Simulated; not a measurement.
# MoS2 monolayer (2H): modes against biaxial strain in the plane of the sheet

Wanted: the shifts of the zone-centre modes of MoS2 monolayer (2H) with strain.

Main program and level: unnamed code; DFT PBEsol, scalar-relativistic, plane waves, PAW; PAW set soft_1.

**1. The starting structure**

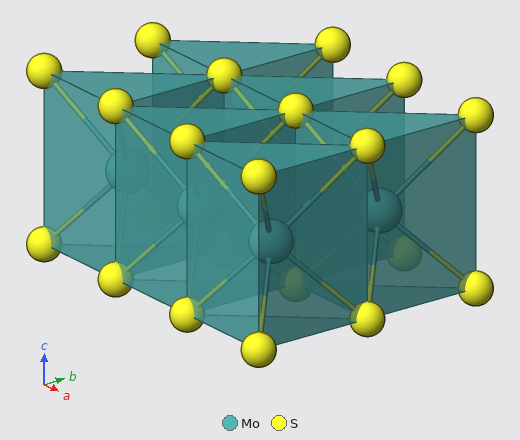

The cell as given, slightly off an axis (molybdenum teal, sulfur yellow). 3×2×1 cells are drawn. Some periodic images of atoms are drawn too.

The cell holds 3 atoms: 1 Mo and 2 S. Its edges and angles: a = 3.170 Å, b = 3.170 Å, c = 30.000 Å, α = 90.0°, β = 90.0°, γ = 120.0°. Vacuum lies along c. The height across the vacuum is the one that the program set for its solve, not the one typed.

**2. Relaxation**

The cell and atoms are relaxed, since residual forces and stress would shift the frequencies. The program lengthens the typed cell of 20.0 Å along the normal to 30.0 Å, as its cut-off of the electrostatics needs, and moves no atom.

Contents of input.yaml:

```yaml
crystal:
  lattice:
    - [3.17, 0.0, 0.0]
    - [-1.585, 2.7453, 0.0]
    - [0.0, 0.0, 20.0]
  atoms:
    - { symbol: Mo, position: [0.333333, 0.666667, 0.5] }
    - { symbol: S, position: [0.666667, 0.333333, 0.5775] }
    - { symbol: S, position: [0.666667, 0.333333, 0.4225] }
  periodic: [true, true, false]
kpoints:
  mp_grid: { grid: [12, 12, 1] }
hamiltonian:
  xc: pbesol
  pseudopotentials: { kind: paw, paw: { folder: soft_1 }, xc_functional: pbe }
scf:
  occupations: { method: gaussian, width: 0.02 }
output:
  forces: true
  stress: true
  eigenvalues: true
relax:
  adjacent_minimum: "off"
  f_tol: 0.005
  max_steps: 80
  cell: { stress_2d_tol: 0.02 }
```

Launch:

```console
> dft run input.yaml --threads 4 --pin off --max-ram 16384MiB --backend cpu --events-out ev --progress --plain --runs-dir out
```

Numbers of over 12 decimals in the logs are rounded to 6 here.

The program printed:

```text
Warning: crystal.periodic: the lattice vector that does not repeat stood 0.000° off the slab's normal, 20.000 Å along it as the deck builds it. The run solves the slab on a vector along the normal, 30.000 Å long, with every atom where it was (on the deck's vector they left 16.90 Å outside them, and the widest stretch free of ions among them is 1.55 Å). A fractional position that the run reports is one of the run's ce [...]
Warning: the atoms were moved onto the symmetric positions of the space group found under crystal.symmetry.tolerance 1.0e-5 (fractional; no operation is sought that the atoms, as they stand in a round, miss by more than twice it, and no atom is moved by as much as it), and the run uses the moved positions. Before a round's move an operation carried an atom to 4.23e-6 Å from where it should land, the largest such dist [...]
crystal.periodic: the lattice vector that does not repeat stood 0.000° off the slab's normal, 20.000 Å along it as the deck builds it. The run solves the slab on a vector along the normal, 30.000 Å long, with every atom where it was (on the deck's vector they left 16.90 Å outside them, and the widest stretch free of ions among them is 1.55 Å). A fractional position that the run reports is one of the run's cell, which [...]
Engine: dft, x86_64-unknown-linux-gnu
Pseudopotentials: kind: paw
Pseudopotential: Mo, paw, valence charge 14, recommended cutoff 420 eV (normal), soft_1/Mo.paw
Pseudopotential: S, paw, valence charge 6, recommended cutoff 420 eV (normal), soft_1/S.paw
Functional definition: PBEsol
  exchange = pbesol_x
  correlation = pbesol_c
Crystal: 3 atoms, lattice volume = 261.078 Å³
Basis set: ecut = 420 eV, 5057 PW (Γ), exchange–correlation on 48×48×432 points (8 copies of the dense FFT grid, shifted against one another)
Bands: 17, of which v1, the nominal top of the filled ones, is band 13 counted from 1 (12 counted from 0)
Symmetry: 12 space group operations
Space group: P-6m2 (ITA 187), of the structure as read, at distance tolerance 6.4e-5 Å
k-points: 19 of 144 (time reversal used)
Non-local potential: Mo, projectors of the file, l = 0: 3, l = 1: 2, l = 2: 2, l = 3: 1
Non-local potential: S, projectors of the file, l = 0: 2, l = 1: 2, l = 2: 1
PAW form: soft (Blöchl's): semilocal exchange-correlation on the pseudo side does not see the compensation charge
PAW frozen core: Mo, regenerated for the run's functional, and the local potential with it (the file was generated under x = pbe(κ = 0.804, μ = 0.219515), c = pbe(β = 0.066725))
PAW frozen core: S, regenerated for the run's functional, and the local potential with it (the file was generated under x = pbe(κ = 0.804, μ = 0.219515), c = pbe(β = 0.066725))
PAW one-centre angular grid: Mo, 590 points (default); XC on 64 Gauss nodes
PAW one-centre angular grid: S, 110 points (default); XC on 64 Gauss nodes
Initial density: superposition of atomic densities (neutral atoms: chi_scale 0, normalization atom)
Initial wavefunctions: pseudopotential atomic-orbital guess
Functional: x = pbesol(κ = 0.804, μ = 0.123457), c = pbesol(β = 0.046)
SCF iter   1: F=—  HF=-6671.634193 eV  |F-HF|=—  |Δ(HF+E_count)|=         —  Δρ=3.96e-2  dr2=6.10e0  ethr=3.10e-3  ⟨swp⟩=18.7  Hψ=3799  notcnv=0
preconditioner: auto → none  [insulator: Δε(μ)=1.856 eV  Ē_g=8.953 eV  σ=0.020 eV  W_gap=1.00  n_scr=16 (ndim 8)  ℏωp=9.8 eV  f_vac=0.759  D(μ)=0.00/eV (n_scr^D=0)  ε∞_Penn≈2.2]
SCF iter   2: F=—  HF=-6672.853832 eV  |F-HF|=—  |Δ(HF+E_count)|=    1.22e0  Δρ=5.36e-2  dr2=2.09e1  ethr=3.10e-3  ⟨swp⟩=5.6  Hψ=1313  notcnv=0  recentre
SCF iter   3: F=—  HF=-6670.479501 eV  |F-HF|=—  |Δ(HF+E_count)|=    2.37e0  Δρ=2.00e-2  dr2=1.60e0  ethr=3.10e-3  ⟨swp⟩=5.5  Hψ=1166  notcnv=0
SCF iter   4: F=—  HF=-6670.173857 eV  |F-HF|=—  |Δ(HF+E_count)|=   3.06e-1  Δρ=5.25e-3  dr2=3.21e-2  ethr=3.10e-3  ⟨swp⟩=4.1  Hψ=920  notcnv=0
SCF iter   5: F=—  HF=-6670.167536 eV  |F-HF|=—  |Δ(HF+E_count)|=   6.32e-3  Δρ=1.26e-3  dr2=7.18e-3  ethr=1.24e-4  ⟨swp⟩=3.8  Hψ=862  notcnv=0
SCF iter   6: F=—  HF=-6670.166228 eV  |F-HF|=—  |Δ(HF+E_count)|=   1.31e-3  Δρ=1.16e-4  dr2=1.63e-5  ethr=2.76e-5  ⟨swp⟩=3.8  Hψ=779  notcnv=0
SCF iter   7: F=—  HF=-6670.166237 eV  |F-HF|=—  |Δ(HF+E_count)|=   9.02e-6  Δρ=2.74e-5  dr2=9.55e-7  ethr=6.25e-8  ⟨swp⟩=4.3  Hψ=903  notcnv=0
SCF iter   8: F=—  HF=-6670.166237 eV  |F-HF|=—  |Δ(HF+E_count)|=   4.70e-9  Δρ=8.02e-6  dr2=1.13e-7  ethr=3.85e-10  ⟨swp⟩=13.3  Hψ=2480  notcnv=0
SCF iter   9: F=-6670.166237 eV  HF=-6670.166237 eV  |F-HF|=5.73e-10  |Δ(HF+E_count)|=   1.34e-8  Δρ=9.15e-7  dr2=1.79e-9  ethr=3.85e-10  ⟨swp⟩=5.9  Hψ=1307  notcnv=0
SCF 1 converged in 9 iterations: F = -6670.166237 eV  dr2 = 1.79e-9
  greatest PAW one-centre occupation: 0.999 electrons in one spin orbital (limit 2), on the Mo atom at site 0 (counted from 0), in its partial waves of l = 0
relax step   1: F+E_penalty+E_count = -6670.16623727 eV  Δ(F+E_penalty+E_count) = +0.000e0 eV  max|allowed force component| = 3.176e-2 eV/Å  Δτ_max = 0.0000 Å  P = -1.635 N/m  Ω = 261.078 Å³  fix = [c, alpha, beta]  reactions: c -0.000 N/m  (9 SCF iters, dr2 threshold 1.00e-7 eV, accepted)
Crystal: 3 atoms, lattice volume = 254.526 Å³
Basis set: ecut = 420 eV, 4925 PW (Γ), exchange–correlation on 48×48×432 points (8 copies of the dense FFT grid, shifted against one another)
Initial density: handed on by an earlier stage of this run
Initial wavefunctions: those handed on with the density
iter 1 solved again at ethr=1.40e-5 eV; its pass at ethr=3.10e-3 eV (dr2=3.65e-3 eV) is discarded
SCF iter   1: F=—  HF=-6670.173762 eV  |F-HF|=—  |Δ(HF+E_count)|=         —  Δρ=9.52e-4  dr2=4.26e-3  ethr=1.40e-5  ⟨swp⟩=4.4  Hψ=3765  notcnv=0
preconditioner: auto → none  [insulator: Δε(μ)=1.865 eV  Ē_g=8.217 eV  σ=0.020 eV  W_gap=1.00  n_scr=16 (ndim 8)  ℏωp=9.9 eV  f_vac=0.765  D(μ)=0.00/eV (n_scr^D=0)  ε∞_Penn≈2.4]
SCF iter   2: F=—  HF=-6670.173533 eV  |F-HF|=—  |Δ(HF+E_count)|=   2.30e-4  Δρ=8.65e-4  dr2=6.51e-3  ethr=1.40e-5  ⟨swp⟩=3.9  Hψ=779  notcnv=0
SCF iter   3: F=—  HF=-6670.172931 eV  |F-HF|=—  |Δ(HF+E_count)|=   6.01e-4  Δρ=5.71e-4  dr2=2.17e-3  ethr=1.40e-5  ⟨swp⟩=3.5  Hψ=712  notcnv=0
SCF iter   4: F=—  HF=-6670.172653 eV  |F-HF|=—  |Δ(HF+E_count)|=   2.78e-4  Δρ=2.74e-4  dr2=3.48e-4  ethr=8.34e-6  ⟨swp⟩=1.5  Hψ=360  notcnv=0
SCF iter   5: F=—  HF=-6670.172633 eV  |F-HF|=—  |Δ(HF+E_count)|=   2.00e-5  Δρ=5.91e-5  dr2=2.10e-5  ethr=1.34e-6  ⟨swp⟩=3.2  Hψ=586  notcnv=0
SCF iter   6: F=—  HF=-6670.172628 eV  |F-HF|=—  |Δ(HF+E_count)|=   5.17e-6  Δρ=3.83e-5  dr2=8.09e-6  ethr=8.09e-8  ⟨swp⟩=2.8  Hψ=595  notcnv=0
SCF iter   7: F=—  HF=-6670.172627 eV  |F-HF|=—  |Δ(HF+E_count)|=   1.03e-6  Δρ=1.23e-5  dr2=9.11e-7  ethr=3.11e-8  ⟨swp⟩=2.8  Hψ=592  notcnv=0
SCF iter   8: F=-6670.172627 eV  HF=-6670.172627 eV  |F-HF|=3.54e-8  |Δ(HF+E_count)|=   1.45e-7  Δρ=6.94e-6  dr2=5.71e-8  ethr=1.15e-9  ⟨swp⟩=10.9  Hψ=2079  notcnv=0
SCF 2 converged in 8 iterations: F = -6670.172627 eV  dr2 = 5.71e-8
relax step   2: F+E_penalty+E_count = -6670.17262699 eV  Δ(F+E_penalty+E_count) = -6.390e-3 eV  max|allowed force component| = 1.264e-1 eV/Å  Δτ_max = 0.0186 Å  P = +0.337 N/m  Ω = 254.526 Å³  energy of the carried Pulay correction = +2.554e-4 eV  fix = [c, alpha, beta]  reactions: c +0.000 N/m  (8 SCF iters, dr2 threshold 3.00e-7 eV, accepted)
Crystal: 3 atoms, lattice volume = 256.227 Å³
Basis set: ecut = 420 eV, 4961 PW (Γ), exchange–correlation on 48×48×432 points (8 copies of the dense FFT grid, shifted against one another)
iter 1 solved again at ethr=1.75e-6 eV; its pass at ethr=3.10e-3 eV (dr2=4.56e-4 eV) is discarded
SCF iter   1: F=—  HF=-6670.174564 eV  |F-HF|=—  |Δ(HF+E_count)|=         —  Δρ=4.55e-4  dr2=4.99e-4  ethr=1.75e-6  ⟨swp⟩=4.7  Hψ=3505  notcnv=0
preconditioner: auto → none  [insulator: Δε(μ)=1.800 eV  Ē_g=8.215 eV  σ=0.020 eV  W_gap=1.00  n_scr=16 (ndim 8)  ℏωp=9.8 eV  f_vac=0.767  D(μ)=0.00/eV (n_scr^D=0)  ε∞_Penn≈2.4]
SCF iter   2: F=—  HF=-6670.174440 eV  |F-HF|=—  |Δ(HF+E_count)|=   1.23e-4  Δρ=2.32e-4  dr2=1.86e-4  ethr=1.75e-6  ⟨swp⟩=3.2  Hψ=622  notcnv=0
SCF iter   3: F=—  HF=-6670.174469 eV  |F-HF|=—  |Δ(HF+E_count)|=   2.90e-5  Δρ=2.49e-4  dr2=4.44e-4  ethr=7.17e-7  ⟨swp⟩=3.8  Hψ=770  notcnv=0
SCF iter   4: F=—  HF=-6670.174410 eV  |F-HF|=—  |Δ(HF+E_count)|=   5.99e-5  Δρ=6.02e-5  dr2=1.26e-5  ethr=7.17e-7  ⟨swp⟩=2.5  Hψ=497  notcnv=0
SCF iter   5: F=—  HF=-6670.174408 eV  |F-HF|=—  |Δ(HF+E_count)|=   1.12e-6  Δρ=1.33e-5  dr2=3.31e-7  ethr=4.84e-8  ⟨swp⟩=3.4  Hψ=673  notcnv=0
SCF iter   6: F=-6670.174408 eV  HF=-6670.174408 eV  |F-HF|=2.78e-8  |Δ(HF+E_count)|=   1.86e-8  Δρ=3.06e-6  dr2=3.43e-8  ethr=1.15e-9  ⟨swp⟩=10.8  Hψ=2114  notcnv=0
SCF 3 converged in 6 iterations: F = -6670.174408 eV  dr2 = 3.43e-8
relax step   3: F+E_penalty+E_count = -6670.17440844 eV  Δ(F+E_penalty+E_count) = -1.781e-3 eV  max|allowed force component| = 3.258e-2 eV/Å  Δτ_max = 0.0118 Å  P = +0.078 N/m  Ω = 256.227 Å³  energy of the carried Pulay correction = +1.884e-4 eV  fix = [c, alpha, beta]  reactions: c +0.000 N/m  (6 SCF iters, dr2 threshold 3.00e-7 eV, accepted)
[...]
relax step   4: F+E_penalty+E_count = -6670.17446201 eV  Δ(F+E_penalty+E_count) = -5.357e-5 eV  max|allowed force component| = 8.695e-5 eV/Å  Δτ_max = 0.0016 Å  P = +0.001 N/m  Ω = 256.258 Å³  energy of the carried Pulay correction = +1.872e-4 eV  fix = [c, alpha, beta]  reactions: c +0.000 N/m  (5 SCF iters, dr2 threshold 6.63e-8 eV, accepted)
Initial wavefunctions: pseudopotential atomic-orbital guess (no wavefunctions were taken with the density)
iter 1 solved again at ethr=4.52e-7 eV; its pass at ethr=3.10e-3 eV (dr2=1.18e-4 eV) is discarded
SCF iter   1: F=—  HF=-6670.174283 eV  |F-HF|=—  |Δ(HF+E_count)|=         —  Δρ=1.01e-5  dr2=5.35e-8  ethr=4.52e-7  ⟨swp⟩=6.4  Hψ=5367  notcnv=0
eigensolver tolerance schedule: the retry pair's looser diagonalisation over-reported the residual by 2196.74 of it (diagonalisation noise at 0.47 of the residual, at the tolerance the schedule requests for it); recorded, not acted on — ethr = c·dr2/N_el stays at c = 1.0e-1
preconditioner: auto → none  [insulator: Δε(μ)=1.806 eV  Ē_g=8.212 eV  σ=0.020 eV  W_gap=1.00  n_scr=16 (ndim 8)  ℏωp=9.8 eV  f_vac=0.767  D(μ)=0.00/eV (n_scr^D=0)  ε∞_Penn≈2.4]
SCF iter   2: F=—  HF=-6670.174277 eV  |F-HF|=—  |Δ(HF+E_count)|=   6.16e-6  Δρ=5.48e-6  dr2=8.20e-8  ethr=2.06e-10  ⟨swp⟩=5.8  Hψ=1178  notcnv=0
SCF iter   3: F=—  HF=-6670.174277 eV  |F-HF|=—  |Δ(HF+E_count)|=   7.90e-9  Δρ=4.62e-6  dr2=7.34e-8  ethr=2.06e-10  ⟨swp⟩=3.3  Hψ=598  notcnv=0
SCF iter   4: F=—  HF=-6670.174277 eV  |F-HF|=—  |Δ(HF+E_count)|=   3.23e-9  Δρ=2.12e-6  dr2=5.97e-9  ethr=2.06e-10  ⟨swp⟩=2.1  Hψ=348  notcnv=0
SCF iter   5: F=—  HF=-6670.174277 eV  |F-HF|=—  |Δ(HF+E_count)|=   3.59e-9  Δρ=5.32e-7  dr2=4.43e-10  ethr=2.29e-11  ⟨swp⟩=3.3  Hψ=627  notcnv=0
SCF iter   6: F=—  HF=-6670.174277 eV  |F-HF|=—  |Δ(HF+E_count)|=  1.62e-10  Δρ=1.50e-7  dr2=1.29e-10  ethr=1.70e-12  ⟨swp⟩=3.2  Hψ=684  notcnv=0
SCF iter   7: F=—  HF=-6670.174277 eV  |F-HF|=—  |Δ(HF+E_count)|=  4.55e-12  Δρ=3.12e-8  dr2=3.56e-12  ethr=1.00e-12  ⟨swp⟩=11.8  Hψ=2796  notcnv=0
SCF iter   8: F=-6670.174277 eV  HF=-6670.174277 eV  |F-HF|=2.55e-11  |Δ(HF+E_count)|=  1.91e-11  Δρ=1.39e-8  dr2=5.40e-13  ethr=1.00e-12  ⟨swp⟩=7.9  Hψ=1688  notcnv=0
SCF 5 converged in 8 iterations: F = -6670.174277 eV  dr2 = 5.40e-13
relax step   5: F+E_penalty+E_count = -6670.17427677 eV  Δ(F+E_penalty+E_count) = +1.852e-4 eV  max|allowed force component| = 1.546e-5 eV/Å  Δτ_max = 0.0000 Å  P = +0.000 N/m  Ω = 256.258 Å³  fix = [c, alpha, beta]  reactions: c +0.000 N/m  stress off target by 1.00e-4 N/m on what of the cell is left free  SCF on the basis re-selected at this cell (its energy is not comparable with the rows above)  (8 SCF iters)
basis re-selected at this cell: Δ(F+E_penalty+E_count) = +1.852e-4 eV, ΔP = -0.001 N/m vs the last step (what re-selecting the basis moved, of the pressure what is left beyond the Pulay correction that the steps carried, after the strain that the cell walked since its last selection, with what the two solves' SCF thresholds leave and, on support functions, any second-order correction that the steps lacked; it is no m [...]
SCF converged after 8 iterations
Free energy (F): -6670.174277 eV
Harris-Foulkes:  -6670.174277 eV  (|F-HF|=2.55e-11)
Internal energy: -6670.174277 eV  (E = F + TS)
E sigma→0 (E₀):  -6670.174277 eV
Fermi energy:    -5.065387 eV
--- Per-component energies (eV) ---
  E_band       = -576.720089
  E_kinetic    = 634.928655
  E_local      = -45286.642555  (includes V_loc(G=0)·N_el)
  E_nonlocal   = 219.087805
  E_hartree    = 22210.518083
  E_xc         = -351.935282
  E_vxc        = -385.283877  (∫ρ·V_xc dr)
  E_paw        = -4338.633638  (= ΣΔE_a)
  E_vpaw       = -179.846313  (= ΣTr[D̂ρ^β])
  E_aug_tail   = 0.000040  (compensation charges beyond the density's cutoff)
  E_ewald      = 20242.169416
  E_core_change = 0.333199  (= ΣΔE_core)
  E_smearing   = -0.000000  (= −TS)
  E_closure    = -0.000000  (closes the sum)
  Σ components = -6670.174277   (vs F -6670.174277, Δ=0.00e0)
--- Forces (eV/Å), atoms counted from 1 ---
  atom   1  Mo    -0.00000000     0.00000000     0.00000000
  atom   2  S     -0.00000000    -0.00000000     0.00001546
  atom   3  S      0.00000000    -0.00000000    -0.00001546
  max |Σ_I F_I| component: 1.23e-16 eV/Å
--- 2D stress c σ (N/m, compression-positive) ---
        0.000100      -0.000000      -0.000000
        0.000000       0.000100       0.000000
       -0.000000       0.000000       0.000000
  P = ½ c Tr σ = 0.0001 N/m
--- Band table (eV; the first three rows and the last of 19) ---
  k-point 0: bands = [... 9 lower, -7.8155, -7.4266, -7.4266, -6.0406, -3.0716, -3.0716, -2.7952, -2.7952]
  k-point 1: bands = [... 9 lower, -8.2923, -7.5995, -7.1148, -6.0836, -3.2190, -3.1071, -2.9207, -2.8820]
  k-point 2: bands = [... 9 lower, -8.1506, -8.0049, -7.0302, -6.3013, -3.6041, -3.2856, -3.2095, -2.4509]
  k-point 18: bands = [... 9 lower, -9.5309, -8.9136, -8.1442, -5.9686, -4.1622, -2.9125, -2.2536, -0.8395]
--- Relaxed structure (4 steps of the walk, 4 accepted, 1 SCFs on fresh bases) ---
  F+E_penalty+E_count = -6670.17427677 eV   max|allowed force component| = 1.546e-5 eV/Å   (the final SCF, on the basis selected at the relaxed cell)
  cell:  # Å, volume = 256.2578 Å³
    - [3.140600, 0.0, 0]
    - [-1.570300, 2.719839, 0]
    - [0, 0, 30.0]
  atoms:
    - { symbol: Mo, position: [0.333333, 0.666667, 0.333333] }
    - { symbol: S, position: [0.666667, 0.333333, 0.385281] }
    - { symbol: S, position: [0.666667, 0.333333, 0.281386] }
```

Run time: 11 s. Hardware: 4 threads of Intel Xeon Platinum 8488C (Sapphire Rapids), shared host; peak memory 0.59 GiB; 41 s of CPU time.

The steps of the relaxation:

```
step  energy less that of the first step (eV)  largest force component (eV/Å)  volume (Å³)
   1                                   0.0000                          0.0318       261.08
   2                                  -0.0064                          0.1264       254.53
   3                                  -0.0082                          0.0326       256.23
   4                                  -0.0082                          0.0001       256.26
  5*                                  -0.0080                          0.0000       256.26
```

Relaxation steps marked * repeat the geometry before them on a plane-wave basis chosen anew for their cell, so energy and pressure can jump there.

The run keeps the 12 symmetry operations that it works with, so distortions that break them were not tested.

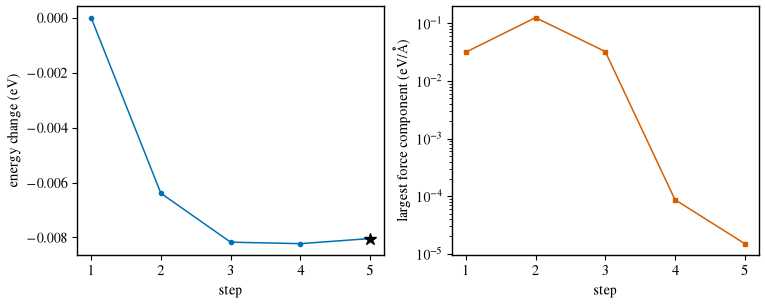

Energy and largest force along the relaxation. Stars mark steps on a basis chosen anew.

```
cell as run  before  after  change
      a (Å)   3.170  3.141  -0.9 %
      b (Å)   3.170  3.141  -0.9 %
```

Final coordinates:

```xyz
3
Lattice="3.1406 0.0000 0.0000 -1.5703 2.7198 0.0000 0.0000 0.0000 30.0000" Properties=species:S:1:pos:R:3
Mo    0.0000    1.8132   10.0000
S     1.5703    0.9066   11.5584
S     1.5703    0.9066    8.4416
```

Numbers from this step:

| Quantity | Value |
| --- | --- |
| gap on the k-mesh | 1.806 eV |
| area per atom | 2.847 Å² |

The relaxation ends with a largest force component of 1.5e-5 eV/Å.

**3. Tight relaxation**

Phonons need small forces and stress, so the relaxation is finished with tight tolerances on 12×12×1 k points.

Contents of input.yaml:

```yaml
crystal:
  lattice:
    - [3.1406000642, 0.0, 0.0]
    - [-1.5703000321, 2.7198394387, 0.0]
    - [0.0, 0.0, 30.0]
  atoms:
    - { symbol: Mo, position: [0.3333333333, 0.6666666667, 0.3333333333] }
    - { symbol: S, position: [0.6666666667, 0.3333333333, 0.3852806923] }
    - { symbol: S, position: [0.6666666667, 0.3333333333, 0.2813859744] }
  periodic: [true, true, false]
kpoints:
  mp_grid: { grid: [12, 12, 1] }
hamiltonian:
  xc: pbesol
  pseudopotentials: { kind: paw, paw: { folder: soft_1 }, xc_functional: pbe }
scf:
  occupations: { method: fixed }
output:
  forces: true
  stress: true
  eigenvalues: true
  write_density: true
  write_potential: true
  elf: true
  volumetric_format: npy
relax:
  adjacent_minimum: "off"
  f_tol: 0.001
  max_steps: 60
  cell: { stress_2d_tol: 0.002 }
```

The program printed:

```text
[...]
Crystal: 3 atoms, lattice volume = 256.258 Å³
Basis set: ecut = 420 eV, 4961 PW (Γ), exchange–correlation on 48×48×432 points (8 copies of the dense FFT grid, shifted against one another)
Bands: 17, of which v1, the nominal top of the filled ones, is band 13 counted from 1 (12 counted from 0)
Symmetry: 12 space group operations
[...]
--- Relaxed structure (1 steps of the walk, 1 accepted, 1 SCFs on fresh bases) ---
[...]
cell:  # Å, volume = 256.2578 Å³
    - [3.140600, 0.0, 0.0]
    - [-1.570300, 2.719839, 0.0]
    - [0.0, 0.0, 30.0]
  atoms:
    - { symbol: Mo, position: [0.333333, 0.666667, 0.333333] }
    - { symbol: S, position: [0.666667, 0.333333, 0.385281] }
    - { symbol: S, position: [0.666667, 0.333333, 0.281386] }
[key lines of the parts left out:]
SCF converged after 10 iterations
Free energy (F): -6670.174277 eV
Fermi energy:    -5.968621 eV
P = ½ c Tr σ = 0.0001 N/m
```

Elapsed: 6.2 s, on 4 threads; peak memory 0.61 GiB.

Little changed from the start: no atom moved by 0.005 Å and no cell edge by 0.1 %.

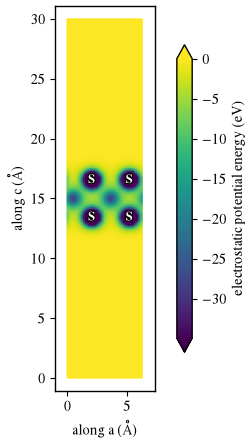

Electrostatic potential energy in the ac plane at fractional y = 0.333, with atoms of S within 0.2 Å of it. With pseudopotentials it is smooth inside the atoms' cores, unlike the true potential.

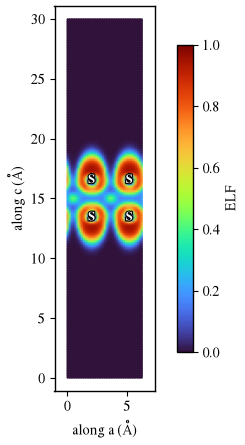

ELF in the ac plane at fractional y = 0.333, with atoms of S within 0.2 Å of it. It is the smooth field of the valence electrons, not physical close to the nuclei.

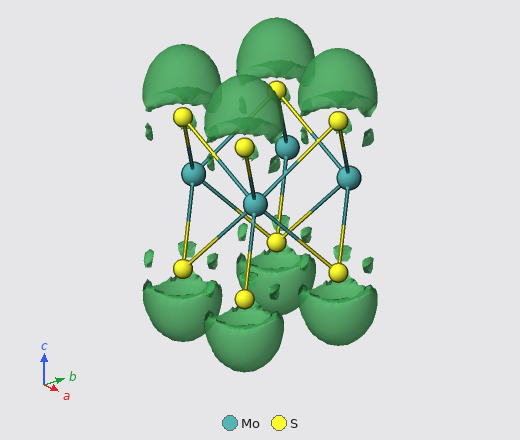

Surface of ELF = 0.85. 2×2×1 cells are drawn.

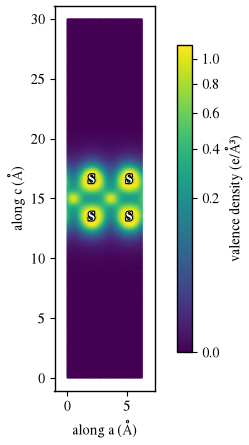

Valence density in the ac plane at fractional y = 0.333, with atoms of S within 0.2 Å of it. It is the smooth field of the valence electrons, not physical close to the nuclei. The colour scale is stretched toward low values.

The largest force component left is 0.015 meV/Å, within the tolerances set.

(Part 1 of 2 ends here.)

[Logs are printed without paths, hosts, clocks, repeated set-up lines and the standing remarks that a program may print on its own settings, such as how far it seeks lower states.]

[Hosts, paths, dates, database ids (printed as entryN), source tags and the programs' standing remarks are cut or masked in the printed files.]
